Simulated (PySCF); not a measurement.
BiCl (triplet)

```xyz
2

Bi    0.0000    0.0000   -0.3549
Cl    0.0000    0.0000    2.1211
```

Core potentials replace the inner electrons of Bi.

All numbers below come from PBE0/cc-pVDZ(-PP), non-relativistic Hamiltonian with scalar-relativistic core potentials where named, at a bond length of 2.476 Å (PySCF 2.14.0).

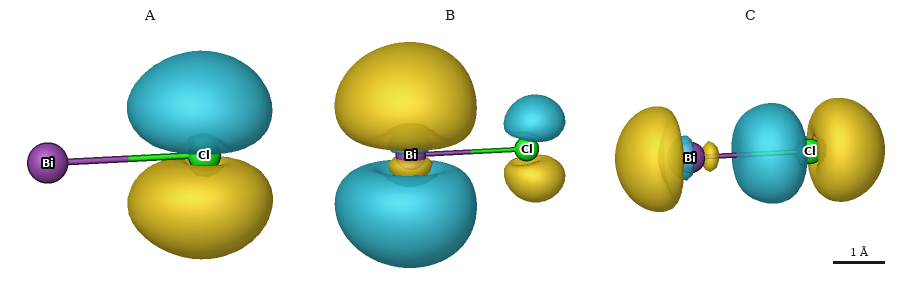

Figure 1. Three frontier β-spin orbitals, each drawn at the value that holds 80 % of its norm (yellow and cyan are the two phases), in no order; of a degenerate pair one member is drawn.

Question: Label each orbital by symmetry, say whether it is occupied, and order them by energy.

Answer: Orbital C: σ, occupied in this spin, −9.46 eV; shared between the atoms (Bi 30 %, Cl 70 %).
Orbital A: π, occupied in this spin, −8.65 eV; mainly on Cl (95 %).
Orbital B: π, empty in this spin, −2.94 eV; mainly on Bi (95 %).

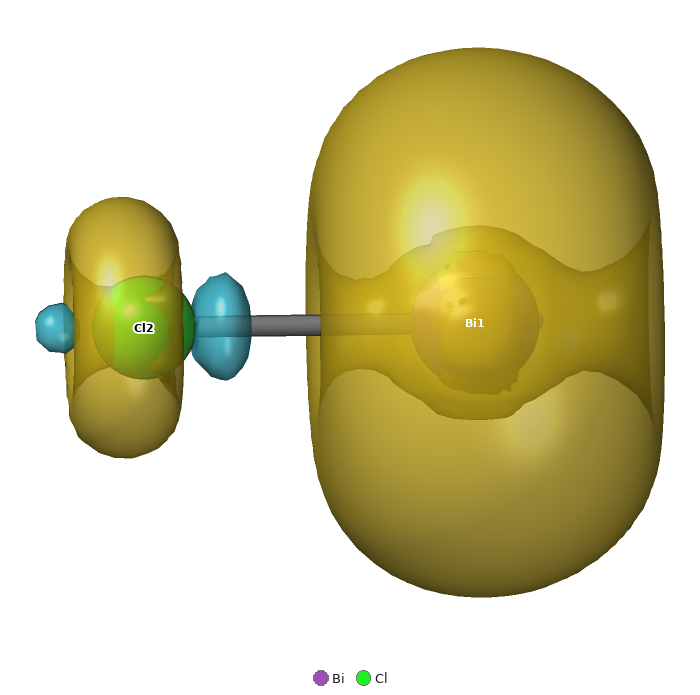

Figure 2. Isosurfaces of the spin density at +0.02 (yellow) and −0.02 e/Å³ (cyan), seen from one side.

Question: Describe the spin distribution.

Answer: The unpaired spin (2 electrons) lies mostly on Bi1 (about 1.9) and Cl2 (about 0.1), in electrons by Hirshfeld's partition.

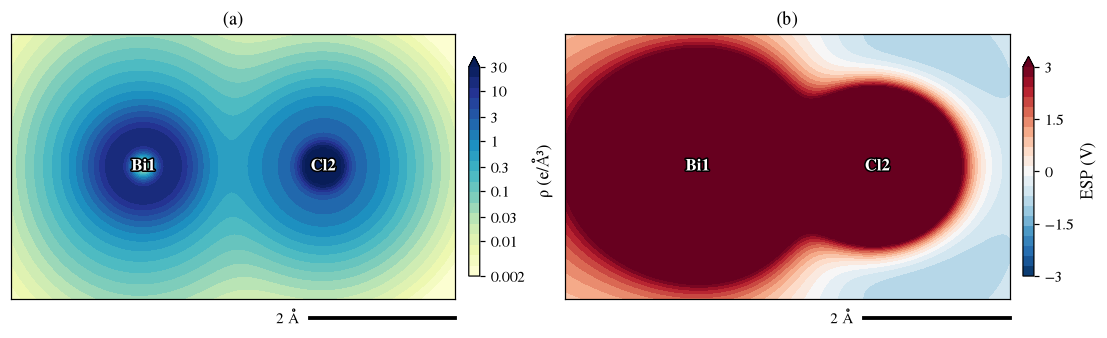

Figure 3. (a) electron density; (b) electrostatic potential on a plane that holds the molecular axis.

Question: Read the bonding off the picture.

Answer: The plane passes through Bi and Cl nuclei.
Bi–Cl (2.48 Å): ρ at the midpoint is about 0.48 e/Å³.
Outside the dense part of the molecule the potential is most negative (−1.0 V) near Cl2.
